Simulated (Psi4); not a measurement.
# C3H3O (SMILES O=C1[CH]C1) at U-wB97M-V/aug-cc-pVDZ

Aim: the vertical doublet–quartet gap of C3H3O at U-wB97M-V/aug-cc-pVDZ, from 2 runs. 

Program for the calculation: Psi4 1.11.

1 further run of the same task is left out (it didn't finish).

## 1. The system as given

C3H3O has 7 atoms, charge 0, and is taken as a doublet. SMILES: `O=C1[CH]C1`. Geometry: relaxed at GFN2-xTB.

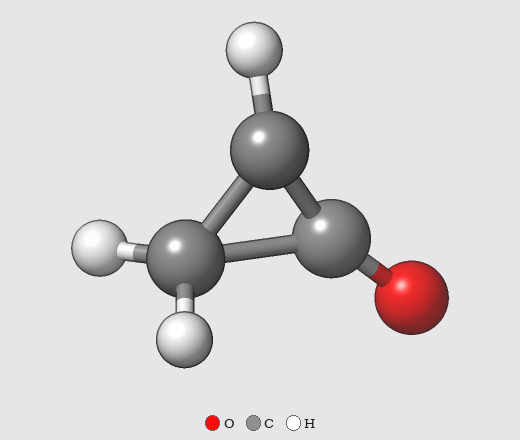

Viewed from a chosen angle; oxygen red, carbon grey, hydrogen white.

## 2. A single-point energy at U-wB97M-V/aug-cc-pVDZ

run_ase.py

```python
import numpy as np
from ase.calculators.psi4 import Psi4
from ase import Atoms

atoms = Atoms(['O', 'C', 'C', 'C', 'H', 'H', 'H'], positions=[
    [-1.162790, -1.651160, 0.499680],
    [-0.314330, -0.863700, 0.230610],
    [0.877080, -0.265310, 0.045310],
    [-0.197300, 0.726570, -0.057930],
    [1.747120, -0.440160, -0.547070],
    [-0.569260, 1.241580, 0.817650],
    [-0.380510, 1.252180, -0.988240],
])
calc = Psi4(atoms=atoms, method='wb97m-v', basis='aug-cc-pVDZ', memory='1600MB', num_threads=1, charge=0, multiplicity=2, label='c3h3o', reference='uks')
calc.psi4.set_options({'puream': True, 'e_convergence': 1e-09, 'd_convergence': 1e-08, 'scf_type': 'pk', 'dft_radial_points': 99, 'dft_spherical_points': 590, 'maxiter': 200})
atoms.calc = calc

print(f'energy: {atoms.get_potential_energy():.6f} eV')
```

Run with:

```console
$ python run_ase.py
```

c3h3o.dat:

```text
[...]
  Running in c1 symmetry.
[...]
  Nuclear repulsion =  101.910358030531071
[...]
  Multiplicity = 2
[...]
  Nalpha       = 15
  Nbeta        = 14
[...]
    Number of basis functions: 119
[...]
   @UKS iter   1:  -191.02008068207815   -4.39258e-01   4.56322e-03 ADIIS/DIIS
[...]
   @UKS iter  18:  -191.16645924065779   -5.96856e-12   5.34635e-09 DIIS
[...]
   @S^2 Observed:                7.597482780E-01
[...]
    Orbital Energies [Eh]
    ---------------------
    Alpha Occupied:
       1A    -19.388723     2A    -10.481539     3A    -10.404535
       4A    -10.402025     5A     -1.219882     6A     -1.020980
       7A     -0.758500     8A     -0.680526     9A     -0.611602
      10A     -0.592210    11A     -0.559984    12A     -0.515524
      13A     -0.486156    14A     -0.373516    15A     -0.317894
    Alpha Virtual:
      16A      0.013581    17A      0.028165    18A      0.034684
      19A      0.049180    20A      0.071813    21A      0.085244
      22A      0.091849    23A      0.095279    24A      0.098580
      25A      0.120895    26A      0.130449    27A      0.133967
[...]
  @UKS Final Energy:  -191.16645924065779
   => Energetics <=
    Nuclear Repulsion Energy =            101.9103580305310714
    One-Electron Energy =                -459.5423374275524111
    Two-Electron Energy =                 184.7260034910726176
    DFT Exchange-Correlation Energy =     -18.3765930080273883
    Empirical Dispersion Energy =           0.0000000000000000
    VV10 Nonlocal Energy =                  0.1161096733183133
    Total Energy =                       -191.1664592406577867
[...]
 Multipole Moments:
 ------------------------------------------------------------------------------------
     Multipole            Electronic (a.u.)      Nuclear  (a.u.)        Total (a.u.)
 ------------------------------------------------------------------------------------
 L = 1.  Multiply by 2.5417464519 to convert [e a0] to [Debye]
 Dipole X            :         -0.8134174            1.4285489            0.6151315
 Dipole Y            :         -2.6313559            3.4108901            0.7795341
 Dipole Z            :          0.7398112           -1.1765413           -0.4367301
 Magnitude           :                                                    1.0848011
[...]
```

The script printed:

```text
energy: -5201.904317 eV
```

It took 6.8 min on 1 thread of Intel Xeon Platinum 8175M at 2.50GHz (Skylake/Cascade Lake), shared host; peak memory 0.96 GiB.

## 3. The quartet at the same level

c3h3o.dat

```
memory 1600 mb

molecule system {
  0 4
  O
  C 1 1.188434
  C 2 1.346055 1 163.2631
  C 3 1.465871 2 70.23125 1 -167.8458
  H 3 1.066985 2 136.49517 1 61.26145
  H 4 1.081772 3 121.14109 5 -136.54676
  H 4 1.084116 6 113.93117 2 147.69232
  symmetry c1
}

set {
  reference            uks
  puream               true
  e_convergence        1e-09
  d_convergence        1e-08
  scf_type             pk
  dft_radial_points    99
  dft_spherical_points 590
  maxiter              200
}

result, w = energy('wb97m-v/aug-cc-pVDZ', return_wfn=True)
print_variables()
```

Run with:

```console
$ psi4 c3h3o.dat c3h3o.out -n 1
```

c3h3o.out:

```text
[...]
  Running in c1 symmetry.
[...]
  Nuclear repulsion =  101.910364418062798
[...]
  Multiplicity = 4
[...]
  Nalpha       = 16
  Nbeta        = 13
[...]
    Number of basis functions: 119
[...]
   @UKS iter   1:  -190.84802506324104   -2.67202e-01   3.98479e-03 ADIIS/DIIS
[...]
   @UKS iter  18:  -190.98499658775887   -5.00222e-12   6.53749e-09 DIIS
[...]
   @S^2 Observed:                3.761390522E+00
[...]
    Orbital Energies [Eh]
    ---------------------
    Alpha Occupied:
       1A    -19.420212     2A    -10.433174     3A    -10.425661
       4A    -10.421462     5A     -1.240675     6A     -1.039887
       7A     -0.777818     8A     -0.694822     9A     -0.634791
      10A     -0.614128    11A     -0.582414    12A     -0.543700
      13A     -0.509354    14A     -0.421387    15A     -0.346687
      16A     -0.170178
    Alpha Virtual:
      17A      0.012474    18A      0.027257    19A      0.034349
      20A      0.048143    21A      0.077985    22A      0.090762
      23A      0.092877    24A      0.098669    25A      0.108602
[...]
  @UKS Final Energy:  -190.98499658775887
   => Energetics <=
    Nuclear Repulsion Energy =            101.9103644180627981
    One-Electron Energy =                -459.1549275942885515
    Two-Electron Energy =                 184.5282068607215820
    DFT Exchange-Correlation Energy =     -18.3846085382606397
    Empirical Dispersion Energy =           0.0000000000000000
    VV10 Nonlocal Energy =                  0.1159682660059361
    Total Energy =                       -190.9849965877588716
[...]
 Multipole Moments:
 ------------------------------------------------------------------------------------
     Multipole            Electronic (a.u.)      Nuclear  (a.u.)        Total (a.u.)
 ------------------------------------------------------------------------------------
 L = 1.  Multiply by 2.5417464519 to convert [e a0] to [Debye]
 Dipole X            :          0.0959170           -0.0632642            0.0326527
 Dipole Y            :         -1.1542293            1.5743978            0.4201685
 Dipole Z            :         -2.7109234            3.5463274            0.8354040
 Magnitude           :                                                    0.9356856
[...]
```

Run time: 9.4 min. Hardware: 1 thread of Intel Xeon Platinum 8175M at 2.50GHz (Skylake/Cascade Lake), shared host; peak memory 0.95 GiB.

## 4. Summary of results

At U-wB97M-V/aug-cc-pVDZ:

```
                                        quantity          value
                           doublet: total energy  -191.16646 Eh
                          doublet: dipole moment         2.76 D
     doublet: HOMO energy (highest over α and β)       -8.65 eV
      doublet: LUMO energy (lowest over α and β)       -1.33 eV
                                   doublet: ⟨S²⟩          0.760
                           quartet: total energy  -190.98500 Eh
                          quartet: dipole moment         2.38 D
     quartet: HOMO energy (highest over α and β)       -4.63 eV
      quartet: LUMO energy (lowest over α and β)       -2.63 eV
                                   quartet: ⟨S²⟩          3.761
vertical energy of the quartet above the doublet       4.938 eV
```

What this shows: At this shape the quartet lies 4.94 eV (114 kcal/mol) above the doublet.
